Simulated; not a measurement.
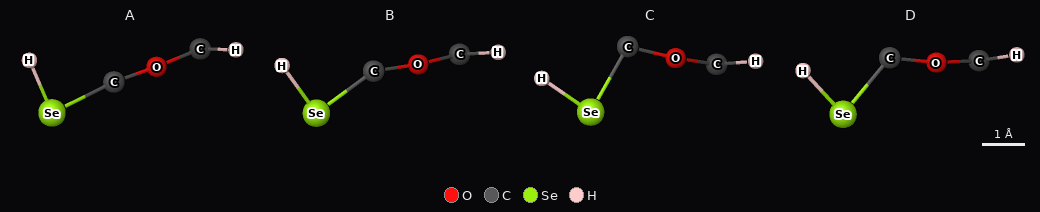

4 geometries from one relaxation of C2H2OSe, in shuffled order. A ball-and-stick model, seen at a tilt.



These are results of RKS PBE-D4/def2-SVP, not measurements. (force threshold 0.03 eV/Å; at most 250 steps)

Q: Put them in the order of the run, from the start to the converged end.

A: A, B, D, C. They are steps 0, 5, 7, 12, at +1.280 eV, +0.822 eV, +0.262 eV relative to the last. After 12 geometry steps the energy has fallen by 1.280 eV. The largest force component goes from 2.5 to 0.028 eV/Å. The largest move after the best rigid fit is that of a C atom, 0.87 Å. Largest moves by element: C 0.87 Å, H 0.49 Å, Se 0.45 Å, O 0.25 Å. Near-neighbour distances that change, for instance: C–Se 1.818 → 1.909 Å, C–O 1.204 → 1.280 Å, C–H 1.060 → 1.129 Å, H–Se 1.474 → 1.483 Å. Among the angles between lasting bonds that change: O–C–Se 173.6° → 111.6°, C–O–C 175.6° → 162.3°, O–C–H 110.4° → 105.2°.

The run behind this (6 atoms in its input) took 6 s (wall time) on 2 threads of AMD EPYC 9R45. Launch command: `dft run in.yaml --threads 2 --pin off --events-out ev --progress --plain --max-ram 4352MiB`. The host was shared with other jobs. The program was a development build.
